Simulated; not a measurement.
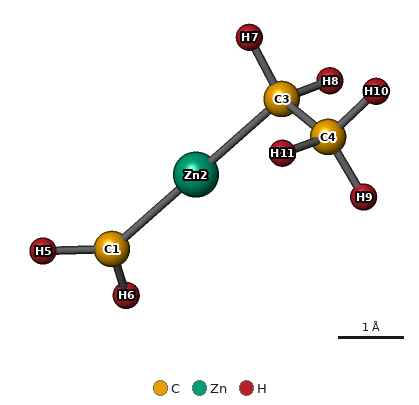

**Figure 1.** The input geometry (ball-and-stick view, seen at a tilt; atoms are numbered from 1 in the order of the input). Sticks mark near contacts.

Single-point calculation of C₃H₇Zn

C₃H₇Zn, multiplicity 2, computed with r2SCAN/def2-SVP, UKS.

The geometry was optimised with r2SCAN/def2-SVP.

Input
```yaml
crystal:
  periodic: [false, false, false]
  atoms:
    - symbol: C
      position_ang: [1.216494, 0.406469, 1.655667]
    - symbol: Zn
      position_ang: [0.620003, -0.640811, 0.176428]
    - symbol: C
      position_ang: [0.010796, -1.704937, -1.330047]
    - symbol: C
      position_ang: [-1.154440, -1.104088, -2.125452]
    - symbol: H
      position_ang: [0.813803, 0.323147, 2.676177]
    - symbol: H
      position_ang: [2.004596, 1.171833, 1.595184]
    - symbol: H
      position_ang: [-0.267667, -2.708558, -0.955704]
    - symbol: H
      position_ang: [0.872890, -1.880944, -2.001426]
    - symbol: H
      position_ang: [-0.900200, -0.120186, -2.554410]
    - symbol: H
      position_ang: [-1.460813, -1.748277, -2.969449]
    - symbol: H
      position_ang: [-2.050522, -0.954877, -1.499768]
basis:
  gaussian:
    orbitals: def2-SVP
hamiltonian:
  xc: r2scan
magnetization:
  spin_polarized: true
  initial_magnetization: 1
```

Machine: 8 threads of Arm Neoverse V1, 24 GiB of memory available, shared host.

Command:
```bash
dft run in.yaml --threads 8 --pin off --max-ram 17400MiB --events-out events.jsonl --progress --plain --runs-dir runs
```

What the program printed
```
Functional definition: r2SCAN
  name "r2SCAN"
  parameter k0 = 0.174
  parameter k1 = 0.065
  parameter a1 = 4.9479
  exchange = r2scan_x(k0 = k0, k1 = k1, a1 = a1)
  correlation = r2scan_c
1238 factors; their error is unknown
mean field evaluation 1: about -51613.0229 eV, gradient 6.6e1 eV
mean field evaluation 2: about -51585.2093 eV, gradient 1.0e2 eV
mean field evaluation 4: about -51631.2548 eV, gradient 4.6e0 eV
mean field evaluation 8: about -51631.3379 eV, gradient 1.2e-1 eV
mean field evaluation 16: about -51631.2827 eV, gradient 2.4e-4 eV
mean field -51631.28269260 eV, -1897.4146420128 hartree, gradient 2.1e-5 eV, S^2 0.756168; 0 other end points of the search recorded, 0 dependent functions left out
reference -51631.28270844 eV, -1897.4146425949 hartree; 28, 27 occupied and 80, 81 virtual orbitals, 1238 factors
Total energy: -51631.28270844 eV, -1897.4146425949 hartree
```

Results in brief

```tsv
quantity	value
outcome	converged
total energy	−1897.414643 hartree
basis functions	108
⟨S²⟩	0.756
SCF solution under orbital rotations	stable
wall time	2.4 s (CPU time 16 s)
peak memory	0.27 GiB
```
